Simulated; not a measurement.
# MoGe2N4 monolayer in a perpendicular field

Wanted: the out-of-plane response of the MoGe2N4 monolayer. A positive field points along +c.

Method: plane-wave DFT, PBE-D3(BJ), built-in PAW.

**1. The structure**

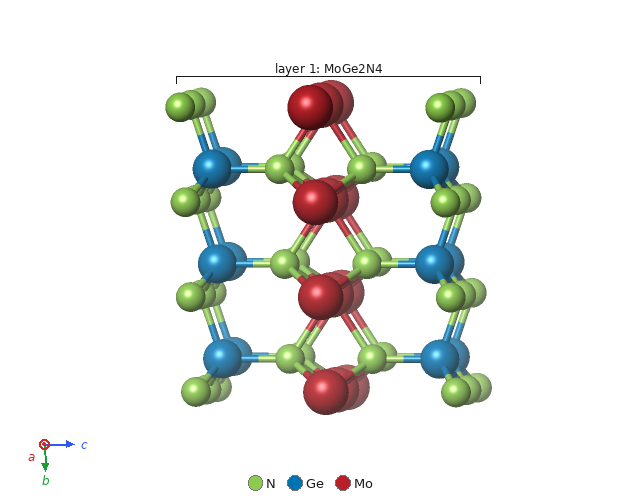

Start, viewed from the side, with the c axis across the page; nitrogen green, germanium blue, molybdenum red. 2×3×1 cells are drawn. Bonds to atoms that aren't drawn are left out. Some periodic images of atoms are drawn too.

The cell holds 7 atoms: 4 N, 2 Ge and 1 Mo. Cell: a = 3.020 Å, b = 3.020 Å, c = 45.209 Å, α = 90.0°, β = 90.0°, γ = 120.0°. Vacuum lies along c.

As a file:

```xyz
7
Lattice="3.0200 0.0000 0.0000 -1.5100 2.6154 0.0000 0.0000 0.0000 45.2091" Properties=species:S:1:pos:R:3
N     0.0000    0.0000   19.0500
Ge    0.0000    1.7436   19.6378
N     0.0000    1.7436   21.4778
Mo    0.0000    0.0000   22.6045
N     0.0000    1.7436   23.7313
Ge    0.0000    1.7436   25.5713
N     0.0000    0.0000   26.1591
```

**2. Relaxation**

The starting cell is a guess, so the in-plane lattice and the atoms are relaxed first, with the slab cut off from its images along the normal.

Contents of input.yaml:

```yaml
crystal:
  lattice:
    - [3.02, 0.0, 0.0]
    - [-1.51, 2.6153967194, 0.0]
    - [0.0, 0.0, 45.209096681]
  atoms:
    - { symbol: "N", position: [0.0, 0.0, 0.4213753735] }
    - { symbol: Ge, position: [0.3333333333, 0.6666666667, 0.4343763881] }
    - { symbol: "N", position: [0.3333333333, 0.6666666667, 0.4750761617] }
    - { symbol: Mo, position: [0.0, 0.0, 0.5] }
    - { symbol: "N", position: [0.3333333333, 0.6666666667, 0.5249238383] }
    - { symbol: Ge, position: [0.3333333333, 0.6666666667, 0.5656236119] }
    - { symbol: "N", position: [0.0, 0.0, 0.5786246265] }
  periodic: [true, true, false]
kpoints:
  mp_grid: { grid: [12, 12, 1] }
hamiltonian:
  xc: pbe
  dispersion: d3bj
scf:
  occupations: { method: fermi_dirac, width: 0.05 }
  convergence: { dr2_threshold: 1.0e-09 }
relax:
  f_tol: 0.004
  max_steps: 90
  cell: {}
output:
  write_potential: true
  write_density: true
  volumetric_format: npy
```

Run with:

```sh
$ dft run input.yaml --threads 2 --pin off --max-ram 3072MiB --backend cpu --events-out ev --progress --plain --runs-dir out
```

Numbers of over 12 decimals in the logs are rounded to 6 here.

The program printed:

```text
Warning: relax.cell: scf.convergence.dr2_threshold = 1e-9 eV is looser than the 2.39135404493e-10 eV advised for a relaxation that steers and ends on the stress (1e-10 eV for each atom of the cell: 7, times the square of relax.cell.stress_2d_tol = 0.05 N/m over 17.1 Å (the atoms' height at the walk's start and 5 Å past either face), 2.922e-2 GPa, over a crystal's default 0.05). What an SCF threshold leaves in a stress goes as its square root, and in the free energy as the threshold itself, and one threshold admits the most on a small cell: [figures from the program's tests cut] Set scf.convergence.dr2_threshold to 2.39135404493e-10 eV or tighter. [rest of the remark cut]
Engine: dft, aarch64-unknown-linux-gnu
Pseudopotentials: kind: paw
Pseudopotential: N, paw, valence charge 5, recommended cutoff 420 eV (normal), N.paw
Pseudopotential: Ge, paw, valence charge 14, recommended cutoff 420 eV (normal), Ge.paw
Pseudopotential: Mo, paw, valence charge 14, recommended cutoff 420 eV (normal), Mo.paw
Functional definition: PBE
  parameter kappa = 0.804
  parameter beta = 0.066725
  exchange = pbe_x(kappa = kappa, mu = beta*pi^2/3)
  correlation = pbe_c(beta = beta)
Crystal: 7 atoms, lattice volume = 357.084 Å³
Basis set: ecut = 420 eV, 6859 PW (Γ), exchange–correlation on 48×48×640 points (8 copies of the dense FFT grid, shifted against one another)
Bands: 38, of which v1, the nominal top of the filled ones, is band 31 counted from 1 (30 counted from 0)
Symmetry: 12 space group operations
Space group: P-6m2 (ITA 187), of the structure as read, at distance tolerance 7.1e-5 Å
k-points: 19 of 144 (time reversal used)
Non-local potential: N, projectors of the file, l = 0: 2, l = 1: 2, l = 2: 1
Non-local potential: Ge, projectors of the file, l = 0: 2, l = 1: 2, l = 2: 3, l = 3: 1
Non-local potential: Mo, projectors of the file, l = 0: 3, l = 1: 2, l = 2: 2, l = 3: 1
PAW form: soft (Blöchl's): semilocal exchange-correlation on the pseudo side does not see the compensation charge
PAW one-centre angular grid: N, 110 points (default); XC on 64 Gauss nodes
PAW one-centre angular grid: Ge, 590 points (default); XC on 64 Gauss nodes
PAW one-centre angular grid: Mo, 590 points (default); XC on 64 Gauss nodes
Initial density: superposition of atomic densities (neutral atoms: chi_scale 0, normalization atom), corrected by the library's trained network
Initial wavefunctions: pseudopotential atomic-orbital guess
Functional: x = pbe(κ = 0.804, μ = 0.219515), c = pbe(β = 0.066725)
SCF iter   1: F=—  HF=-15084.774214 eV  |F-HF|=—  |Δ(HF+E_count)|=         —  Δρ=3.19e-3  dr2=3.76e-2  ethr=1.77e-3  ⟨swp⟩=13.0  Hψ=4846  notcnv=0  defer=3
preconditioner: auto → Resta (q_TF=auto, 2.038 Å⁻¹)  ε∞=1.6  [insulator: Δε(μ)=0.577 eV  Ē_g=17.966 eV  σ=0.050 eV  W_gap=0.99  n_scr=28 (ndim 8)  ℏωp=14.4 eV  f_vac=0.772  D(μ)=0.01/eV (n_scr^D=0)  ε∞_Penn≈1.6  vacuum switching on, ρ_ref=2.3e-2 e/Å³]
SCF iter   2: F=—  HF=-15084.779213 eV  |F-HF|=—  |Δ(HF+E_count)|=   5.00e-3  Δρ=2.33e-3  dr2=2.99e-2  ethr=6.07e-5  ⟨swp⟩=3.9  Hψ=2167  notcnv=0  defer=31
SCF iter   3: F=—  HF=-15084.775254 eV  |F-HF|=—  |Δ(HF+E_count)|=   3.96e-3  Δρ=1.17e-3  dr2=1.91e-3  ethr=4.82e-5  ⟨swp⟩=2.9  Hψ=1206  notcnv=0  defer=31
SCF iter   4: F=—  HF=-15084.776714 eV  |F-HF|=—  |Δ(HF+E_count)|=   1.46e-3  Δρ=3.52e-4  dr2=1.80e-4  ethr=3.08e-6  ⟨swp⟩=3.8  Hψ=1732  notcnv=0  defer=31
SCF iter   5: F=—  HF=-15084.776868 eV  |F-HF|=—  |Δ(HF+E_count)|=   1.53e-4  Δρ=1.18e-4  dr2=4.51e-5  ethr=2.90e-7  ⟨swp⟩=3.5  Hψ=1768  notcnv=0  defer=31
SCF iter   6: F=—  HF=-15084.776915 eV  |F-HF|=—  |Δ(HF+E_count)|=   4.73e-5  Δρ=4.02e-5  dr2=4.51e-6  ethr=7.28e-8  ⟨swp⟩=2.9  Hψ=1262  notcnv=0  defer=31
SCF iter   7: F=—  HF=-15084.776991 eV  |F-HF|=—  |Δ(HF+E_count)|=   7.64e-5  Δρ=1.58e-5  dr2=4.22e-7  ethr=7.27e-9  ⟨swp⟩=3.4  Hψ=1507  notcnv=0  defer=31
SCF iter   8: F=—  HF=-15084.776992 eV  |F-HF|=—  |Δ(HF+E_count)|=   3.83e-7  Δρ=4.36e-6  dr2=3.59e-8  ethr=6.81e-10  ⟨swp⟩=4.0  Hψ=1684  notcnv=0  defer=31
SCF iter   9: F=—  HF=-15084.776992 eV  |F-HF|=—  |Δ(HF+E_count)|=   6.01e-8  Δρ=1.13e-6  dr2=2.09e-9  ethr=5.80e-11  ⟨swp⟩=3.3  Hψ=1518  notcnv=0  defer=31
SCF iter  10: F=-15084.776992 eV  HF=-15084.776992 eV  |F-HF|=2.47e-10  |Δ(HF+E_count)|=   1.26e-8  Δρ=2.97e-7  dr2=1.53e-10  ethr=1.61e-12  ⟨swp⟩=13.4  Hψ=6180  notcnv=0
SCF 1 converged in 10 iterations: F = -15084.776992 eV  dr2 = 1.53e-10
  greatest PAW one-centre occupation: 0.999 electrons in one spin orbital (limit 2), on the Ge atom at site 5 (counted from 0), in its partial waves of l = 2
relax step   1: F+E_penalty+E_count = -15084.77699174 eV  Δ(F+E_penalty+E_count) = +0.000e0 eV  max|allowed force component| = 1.458e0 eV/Å  Δτ_max = 0.0000 Å  P = +0.391 N/m  Ω = 357.084 Å³  fix = [c, alpha, beta]  reactions: c +0.000 N/m  (10 SCF iters, accepted)
Crystal: 7 atoms, lattice volume = 348.067 Å³
Basis set: ecut = 420 eV, 6631 PW (Γ), exchange–correlation on 48×48×640 points (8 copies of the dense FFT grid, shifted against one another)
Initial density: handed on by an earlier stage of this run
Initial wavefunctions: those handed on with the density
iter 1 solved again at ethr=7.91e-4 eV; its pass at ethr=3.10e-3 eV (dr2=4.90e-1 eV) is discarded
SCF iter   1: F=—  HF=-15085.136789 eV  |F-HF|=—  |Δ(HF+E_count)|=         —  Δρ=1.57e-2  dr2=4.92e-1  ethr=7.91e-4  ⟨swp⟩=2.3  Hψ=5602  notcnv=0
preconditioner: auto → Resta (q_TF=auto, 2.047 Å⁻¹)  ε∞=1.7  [insulator: Δε(μ)=1.566 eV  Ē_g=17.820 eV  σ=0.050 eV  W_gap=1.00  n_scr=28 (ndim 8)  ℏωp=14.6 eV  f_vac=0.762  D(μ)=0.00/eV (n_scr^D=0)  ε∞_Penn≈1.7  vacuum switching on, ρ_ref=2.3e-2 e/Å³]
SCF iter   2: F=—  HF=-15085.043529 eV  |F-HF|=—  |Δ(HF+E_count)|=   9.33e-2  Δρ=7.60e-3  dr2=1.58e-1  ethr=7.91e-4  ⟨swp⟩=4.0  Hψ=1518  notcnv=0  defer=3
SCF iter   3: F=—  HF=-15085.053288 eV  |F-HF|=—  |Δ(HF+E_count)|=   9.76e-3  Δρ=5.96e-3  dr2=2.16e-1  ethr=2.54e-4  ⟨swp⟩=4.9  Hψ=1641  notcnv=0  defer=34
SCF iter   4: F=—  HF=-15085.023578 eV  |F-HF|=—  |Δ(HF+E_count)|=   2.97e-2  Δρ=1.32e-3  dr2=2.33e-3  ethr=2.54e-4  ⟨swp⟩=3.7  Hψ=1251  notcnv=0  defer=34
SCF iter   5: F=—  HF=-15085.024354 eV  |F-HF|=—  |Δ(HF+E_count)|=   7.76e-4  Δρ=3.06e-4  dr2=1.99e-4  ethr=3.75e-6  ⟨swp⟩=3.3  Hψ=1685  notcnv=0  defer=34
SCF iter   6: F=—  HF=-15085.024364 eV  |F-HF|=—  |Δ(HF+E_count)|=   9.86e-6  Δρ=1.42e-4  dr2=9.82e-5  ethr=3.21e-7  ⟨swp⟩=3.7  Hψ=1727  notcnv=0  defer=34
SCF iter   7: F=—  HF=-15085.024353 eV  |F-HF|=—  |Δ(HF+E_count)|=   1.10e-5  Δρ=4.27e-5  dr2=7.22e-6  ethr=1.58e-7  ⟨swp⟩=3.2  Hψ=1468  notcnv=0  defer=34
[...]
SCF iter   9: F=—  HF=-15085.048080 eV  |F-HF|=—  |Δ(HF+E_count)|=   1.81e-8  Δρ=6.91e-7  dr2=1.10e-9  ethr=4.61e-11  ⟨swp⟩=3.5  Hψ=1603  notcnv=0  defer=2
SCF iter  10: F=-15085.048080 eV  HF=-15085.048080 eV  |F-HF|=1.46e-10  |Δ(HF+E_count)|=  9.00e-10  Δρ=1.51e-7  dr2=6.51e-11  ethr=1.61e-12  ⟨swp⟩=12.1  Hψ=5932  notcnv=0
SCF 3 converged in 10 iterations: F = -15085.048080 eV  dr2 = 6.51e-11
relax step   3: F+E_penalty+E_count = -15085.04808001 eV  Δ(F+E_penalty+E_count) = -2.366e-2 eV  max|allowed force component| = 2.703e-1 eV/Å  Δτ_max = 0.0328 Å  P = +0.845 N/m  Ω = 350.876 Å³  energy of the carried Pulay correction = +4.130e-3 eV  fix = [c, alpha, beta]  reactions: c +0.000 N/m  (10 SCF iters, accepted)
[...]
relax step   4: F+E_penalty+E_count = -15085.05032660 eV  Δ(F+E_penalty+E_count) = -2.247e-3 eV  max|allowed force component| = 1.061e-1 eV/Å  Δτ_max = 0.0193 Å  P = +0.049 N/m  Ω = 351.505 Å³  energy of the carried Pulay correction = +3.709e-3 eV  fix = [c, alpha, beta]  reactions: c +0.000 N/m  (10 SCF iters, accepted)
[...]
relax step   5: F+E_penalty+E_count = -15085.05054307 eV  Δ(F+E_penalty+E_count) = -2.165e-4 eV  max|allowed force component| = 2.335e-2 eV/Å  Δτ_max = 0.0092 Å  P = -0.378 N/m  Ω = 352.106 Å³  energy of the carried Pulay correction = +3.306e-3 eV  fix = [c, alpha, beta]  reactions: c -0.000 N/m  (9 SCF iters, accepted)
[...]
relax step   6: F+E_penalty+E_count = -15085.05092649 eV  Δ(F+E_penalty+E_count) = -3.834e-4 eV  max|allowed force component| = 1.114e-3 eV/Å  Δτ_max = 0.0006 Å  P = -0.010 N/m  Ω = 351.713 Å³  energy of the carried Pulay correction = +3.569e-3 eV  fix = [c, alpha, beta]  reactions: c -0.000 N/m  (7 SCF iters, accepted)
[...]
relax step   7: F+E_penalty+E_count = -15085.04765125 eV  Δ(F+E_penalty+E_count) = +3.275e-3 eV  max|allowed force component| = 1.094e-3 eV/Å  Δτ_max = 0.0000 Å  P = -0.084 N/m  Ω = 351.713 Å³  fix = [c, alpha, beta]  reactions: c -0.000 N/m  stress off target by 8.43e-2 N/m on what of the cell is left free  SCF on the basis re-selected at this cell (its energy is not comparable with the rows above)  (6 SCF iters)
[...]
relax step   8: F+E_penalty+E_count = -15085.04772345 eV  Δ(F+E_penalty+E_count) = -7.220e-5 eV  max|allowed force component| = 1.907e-4 eV/Å  Δτ_max = 0.0002 Å  P = +0.000 N/m  Ω = 351.615 Å³  energy of the carried Pulay correction = +6.641e-5 eV  fix = [c, alpha, beta]  reactions: c +0.000 N/m  (6 SCF iters, accepted)
iter 1 solved again at ethr=7.41e-8 eV; its pass at ethr=3.10e-3 eV (dr2=4.59e-5 eV) is discarded
SCF iter   1: F=—  HF=-15085.047513 eV  |F-HF|=—  |Δ(HF+E_count)|=         —  Δρ=1.60e-6  dr2=2.94e-9  ethr=7.41e-8  ⟨swp⟩=7.4  Hψ=9257  notcnv=0
eigensolver tolerance schedule: the retry pair's looser diagonalisation over-reported the residual by 15598.94 of it (diagonalisation noise at 0.59 of the residual, at the tolerance the schedule requests for it); recorded, not acted on — ethr = c·dr2/N_el stays at c = 1.0e-1
SCF iter   2: F=—  HF=-15085.047610 eV  |F-HF|=—  |Δ(HF+E_count)|=   9.62e-5  Δρ=9.19e-7  dr2=6.46e-9  ethr=4.75e-12  ⟨swp⟩=6.8  Hψ=3248  notcnv=0
SCF iter   3: F=-15085.047610 eV  HF=-15085.047610 eV  |F-HF|=6.51e-10  |Δ(HF+E_count)|=  7.06e-10  Δρ=5.93e-7  dr2=4.79e-10  ethr=1.61e-12  ⟨swp⟩=17.9  Hψ=7139  notcnv=0
SCF 9 converged in 3 iterations: F = -15085.047610 eV  dr2 = 4.79e-10
relax step   9: F+E_penalty+E_count = -15085.04760965 eV  Δ(F+E_penalty+E_count) = +1.138e-4 eV  max|allowed force component| = 1.752e-4 eV/Å  Δτ_max = 0.0000 Å  P = -0.001 N/m  Ω = 351.615 Å³  fix = [c, alpha, beta]  reactions: c -0.000 N/m  stress off target by 1.11e-3 N/m on what of the cell is left free  SCF on the basis re-selected at this cell (its energy is not comparable with the rows above)  (3 SCF iters)
basis re-selected at this cell: Δ(F+E_penalty+E_count) = +1.138e-4 eV, ΔP = -0.001 N/m vs the last step (what re-selecting the basis moved, of the pressure what is left beyond the Pulay correction that the steps carried, after the strain that the cell walked since its last selection, with what the two solves' SCF thresholds leave and, on support functions, any second-order correction that the steps lacked; it is no m [...]
WARN: The output density's exchange-correlation potential varies sharply where the density is thin. Do not read a vacuum level from v_tot or v_xc, or from such a field of the output density. On a cell that repeats whose density bears no net charge and no dipole along the vacuum's axis use v_es (v_loc + v_h of the components); under efield.dipole_correction with no amplitude use v_es + v_field, which holds any externa [...]
SCF converged after 3 iterations
Free energy (F): -15085.047610 eV
Harris-Foulkes:  -15085.047610 eV  (|F-HF|=6.51e-10)
Internal energy: -15085.047609 eV  (E = F + TS)
E sigma→0 (E₀):  -15085.047610 eV
Entropy (-TS):   -0.000000 eV (-0.000 meV/atom)
Fermi energy:    -5.028859 eV
--- Per-component energies (eV) ---
  E_band       = -1439.491811
  E_kinetic    = 1187.305269
  E_local      = -375377.936519  (includes V_loc(G=0)·N_el)
  E_nonlocal   = 1170.743633
  E_hartree    = 186551.201416
  E_xc         = -574.587724
  E_vxc        = -663.729767  (∫ρ·V_xc dr)
  E_paw        = -7757.290705  (= ΣΔE_a)
  E_vpaw       = -858.279109  (= ΣTr[D̂ρ^β])
  E_aug_tail   = 0.001083  (compensation charges beyond the density's cutoff)
  E_ewald      = 179717.225771
  E_disp       = -1.709835  (pairwise vdW)
  E_smearing   = -0.000000  (= −TS)
  E_closure    = 0.000000  (closes the sum)
  Σ components = -15085.047610   (vs F -15085.047610, Δ=0.00e0)
--- Forces (eV/Å), atoms counted from 1 ---
  atom   1  N     -0.00000000    -0.00000000    -0.00003796
  atom   2  Ge     0.00000000     0.00000000     0.00017516
  atom   3  N     -0.00000000    -0.00000000    -0.00010664
  atom   4  Mo    -0.00000000    -0.00000000     0.00000000
  atom   5  N     -0.00000000    -0.00000000     0.00010664
  atom   6  Ge     0.00000000     0.00000000    -0.00017516
  atom   7  N     -0.00000000    -0.00000000     0.00003796
  max |Σ_I F_I| component: 1.18e-15 eV/Å
--- 2D stress c σ (N/m, compression-positive) ---
       -0.001111       0.000000       0.000000
        0.000000      -0.001111       0.000000
        0.000000       0.000000       0.000000
  P = ½ c Tr σ = -0.0011 N/m
--- Band table (eV; the first three rows and the last of 19) ---
  k-point 0: bands = [... 27 lower, -8.1502, -8.1502, -7.5067, -5.7251, -3.4140, -3.3110, -2.8214, -2.8214, ... 3 higher]
  k-point 1: bands = [... 27 lower, -8.3992, -8.2735, -7.3661, -5.6739, -3.5205, -3.3115, -2.8087, -2.6348, ... 3 higher]
  k-point 2: bands = [... 27 lower, -8.6269, -8.5887, -7.4085, -5.9883, -3.5511, -3.2618, -2.9154, -2.1725, ... 3 higher]
  k-point 18: bands = [... 27 lower, -9.3205, -7.9143, -7.3696, -6.2574, -4.4422, -2.4002, -2.1035, -1.6448, ... 3 higher]
  the weakly bound empty levels are not read free of the cell's end (no_gap_told)
--- Relaxed structure (7 steps of the walk, 7 accepted, 2 SCFs on fresh bases) ---
  F+E_penalty+E_count = -15085.04760965 eV   max|allowed force component| = 1.752e-4 eV/Å   (the final SCF, on the basis selected at the relaxed cell)
  cell:  # Å, volume = 351.6148 Å³
    - [2.996783, 0.0, 0.0]
    - [-1.498392, 2.595290, 0.0]
    - [0.0, 0.0, 45.209096681]
  atoms:
    - { symbol: N, position: [1.057355261855499e-17, -5.1357255561990634e-17, 0.417551] }
    - { symbol: Ge, position: [0.333333, 0.666667, 0.431663] }
    - { symbol: N, position: [0.333333, 0.666667, 0.473145] }
    - { symbol: Mo, position: [1.0573552618554984e-17, -5.1357255561990634e-17, 0.500000] }
    - { symbol: N, position: [0.333333, 0.666667, 0.526855] }
    - { symbol: Ge, position: [0.333333, 0.666667, 0.568337] }
    - { symbol: N, position: [1.0573552618554984e-17, -5.1357255561990634e-17, 0.582449] }
```

It took 2.3 min on 2 threads of Arm Neoverse V1, shared host; peak memory 0.69 GiB; 4.5 min of CPU time.

Relaxation path:

```tsv
step	energy less that of the first step (eV)	largest force component (eV/Å)	volume (Å³)
1	0.0000	1.4578	357.08
2	-0.2474	0.7994	348.07
3	-0.2711	0.2703	350.88
4	-0.2733	0.1061	351.51
5	-0.2736	0.0234	352.11
6	-0.2739	0.0011	351.71
7*	-0.2707	0.0011	351.71
8	-0.2707	0.0002	351.61
9*	-0.2706	0.0002	351.61
```

Relaxation steps marked * repeat the geometry before them on a plane-wave basis chosen anew for their cell, so energy and pressure can jump there.

The run keeps the 12 symmetry operations that it works with, so distortions that break them were not tested.

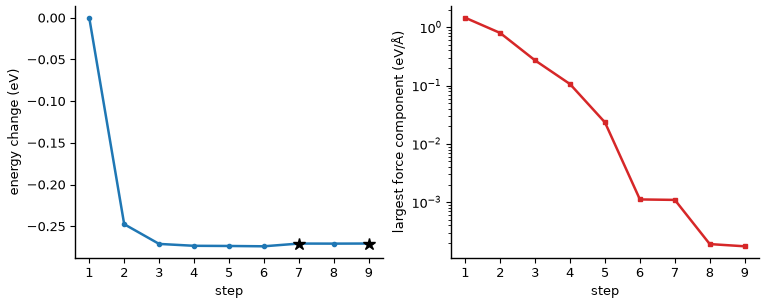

Energy and largest force along the relaxation. Stars mark steps on a basis chosen anew.

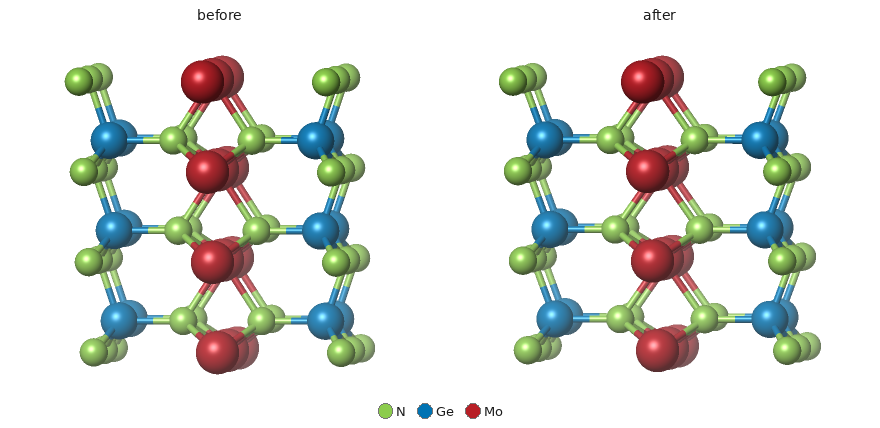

Before and after, at one scale. Bonds to atoms that aren't drawn are left out.

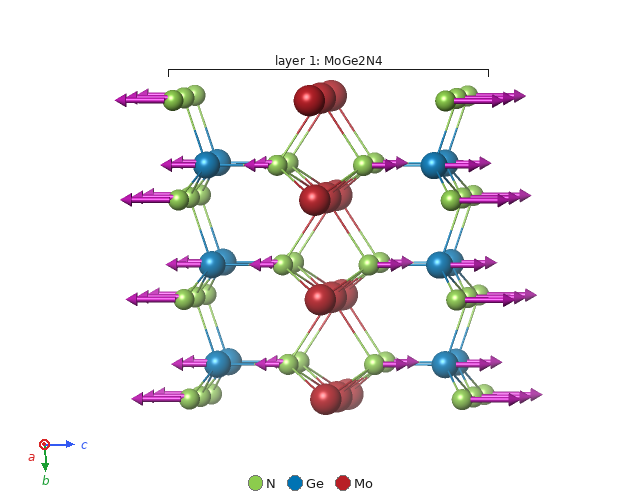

Displacements in the relaxation, exaggerated, measured against the changing cell; the longest in the cell stands for 0.17 Å. Bonds to atoms that aren't drawn are left out. 2×3×1 cells are drawn. Some periodic images of atoms are drawn too.

```tsv
cell as run	before	after	change
a (Å)	3.020	2.997	-0.8 %
b (Å)	3.020	2.997	-0.8 %
```

The atoms that moved most (Å, along periodic axes as changes of fractional coordinates times the final cell, across vacuum about the mean position):

```tsv
atom	dx	dy	dz	length
N1	0.000	0.000	-0.173	0.173
N7	0.000	0.000	0.173	0.173
Ge2	0.000	0.000	-0.123	0.123
Ge6	0.000	0.000	0.123	0.123
N5	0.000	0.000	0.087	0.087
N3	0.000	0.000	-0.087	0.087
```

The relaxed structure:

```xyz
7
Lattice="2.9968 0.0000 0.0000 -1.4984 2.5953 0.0000 0.0000 0.0000 45.2091" Properties=species:S:1:pos:R:3
N     0.0000    0.0000   18.8771
Ge    0.0000    1.7302   19.5151
N     0.0000    1.7302   21.3904
Mo    0.0000    0.0000   22.6045
N     0.0000    1.7302   23.8187
Ge    0.0000    1.7302   25.6940
N     0.0000    0.0000   26.3320
```

The lattice constant a goes from 3.020 to 2.997 Å.

[end of part 1 of 2]

[Logs are printed without paths, hosts, clocks, repeated set-up lines and the standing remarks that a program may print on its own settings, such as how far it seeks lower states.]

[Hosts, paths, dates, database ids (printed as entryN), source tags and the programs' standing remarks are cut or masked in the printed files.]

[Maps of the electrostatic potential energy from the program leave out the sawtooth potential of an applied field or a dipole correction, so their vacuum need not be flat; planar profiles and work functions include it.]
